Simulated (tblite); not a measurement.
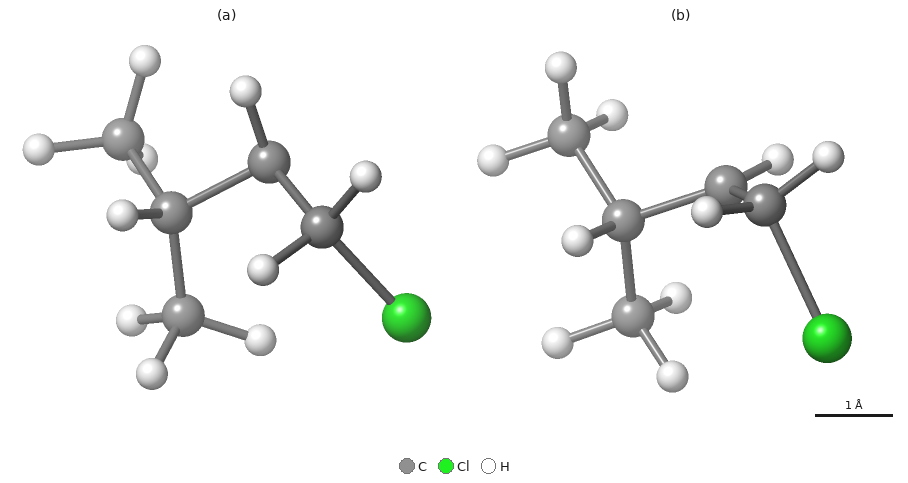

The structure of C₅H₁₀Cl (multiplicity 2) before (left) and after (right) a relaxation, at one scale.

The picture is a ball-and-stick view, seen from a free direction.

Computed with GFN2-xTB geometry optimisation, gas phase (tblite 0.8.0). 

### What changed between the two?

After 141 geometry steps the energy has fallen by 30.7 kcal/mol. The largest move after the best rigid fit is that of an H atom, 1.89 Å. By element the largest moves are H 1.89 Å, Cl 1.17 Å, C 0.44 Å. Some distances before and after: C–Cl 1.762 → 1.926 Å, C–C 1.506 → 1.426 Å, C–C 1.477 → 1.540 Å, C–H 1.133 → 1.079 Å. Bond angles that change, for instance: C–C–H 103.7° → 118.8°, C–C–C 109.7° → 123.0°, C–C–H 105.9° → 117.2°. Among other motions, groups turn about C–C by about 50°, C–C by about 30°.

The GFN2-xTB geometry optimisation behind this (16 atoms in its input) took 0.65 s (wall time) on one thread of Arm Neoverse V2, with a peak memory of 0.18 GiB. The host was shared, so the time is rough.
